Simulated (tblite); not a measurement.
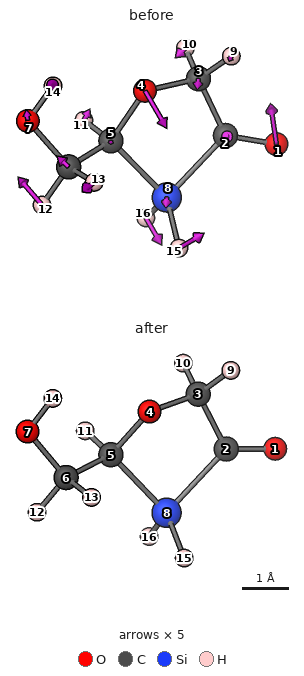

The structure of C$_{4}$H$_{8}$O$_{3}$Si before (top) and after (bottom) a relaxation, at one scale. The purple arrows give the displacements, 5 times their true length.

Style: ball-and-stick. Shown at a tilt.

Computed with tblite, GFN2-xTB geometry optimisation, gas phase. 

> What changed between the two?

Over 70 geometry steps the energy falls by 25.4 kJ/mol. The largest move after the best rigid fit is that of O1, 0.24 Å. By element the largest moves are O 0.24 Å, H 0.19 Å, C 0.08 Å, Si 0.06 Å. Among the contacts that change: C2–Si8 1.884 → 1.931 Å, C3–O4 1.441 → 1.399 Å, Si8–H15 1.486 → 1.458 Å, O1–C2 1.231 → 1.203 Å. Among the angles between lasting bonds that change: O1–C2–Si8 121.1° → 129.9°, O1–C2–C3 129.4° → 124.0°, O4–C5–Si8 108.9° → 103.6°. The run took 0.39 s on 1 thread of Arm Neoverse V2, with other jobs on the host.
